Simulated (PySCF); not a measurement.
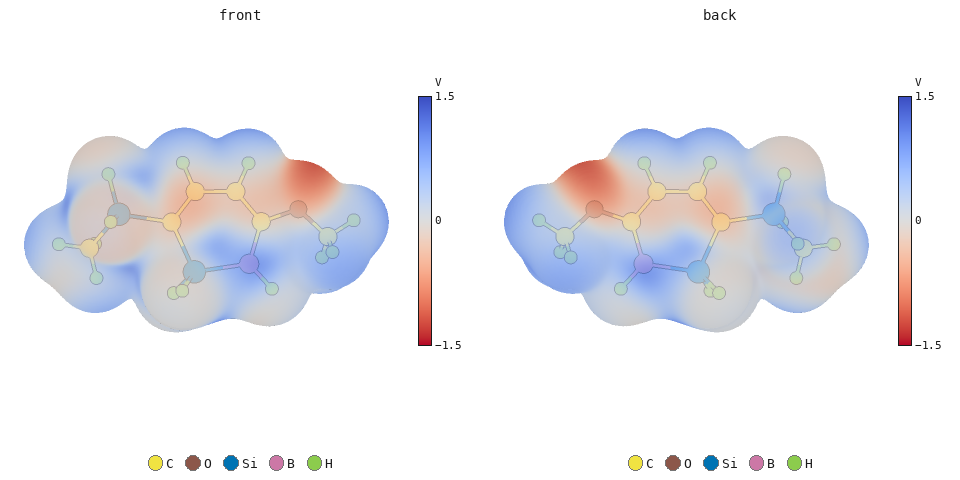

*C₆H₁₃BOSi₂ (SMILES COC1=CC=C([SiH2]C)[SiH2]B1). The molecular electrostatic potential painted on the density surface at 0.002 e/bohr³, seen from the front and from behind; red is negative and blue positive.*

Geometry: GFN2-xTB.

Theory: PBE0/pcSseg-1, SCF density, gas phase, non-relativistic (PySCF).

```xyz
23

C     4.2723    0.8194    0.1490
O     3.1374    0.9359    0.9646
C     1.9286    0.4399    0.5080
C     0.9243    0.6295    1.4221
C    -0.4617    0.2793    1.3514
C    -1.1217   -0.3204    0.3361
Si   -2.9625   -0.6943    0.5018
C    -3.8663   -0.1454   -1.0729
Si   -0.1247   -0.7726   -1.2120
B     1.7125   -0.2554   -0.8394
H     5.0783    1.3113    0.6929
H     4.1308    1.3177   -0.8155
H     4.5393   -0.2284   -0.0252
H     1.2263    1.1168    2.3441
H    -1.0162    0.5480    2.2467
H    -3.5161    0.0137    1.6678
H    -3.1468   -2.1408    0.6968
H    -4.9311   -0.3445   -1.0025
H    -3.7406    0.9177   -1.2567
H    -3.4843   -0.6773   -1.9389
H    -0.4026   -2.2046   -1.4540
H    -0.7855   -0.0687   -2.3336
H     2.6055   -0.4501   -1.5750
```

Question: Describe the electrostatic potential map.

Answer: The most negative region (about −1.1 V) lies over O2, the most positive (about +0.9 V) over the B, C, H and Si atoms. O2 is a likely acceptor of a hydrogen bond.

Timing: the PBE0/pcSseg-1 NMR shielding run behind this (23 atoms in its input) took 76 s (wall time) on one thread of Arm Neoverse V2, with a peak memory of 1.2 GiB. The host was shared with other jobs.
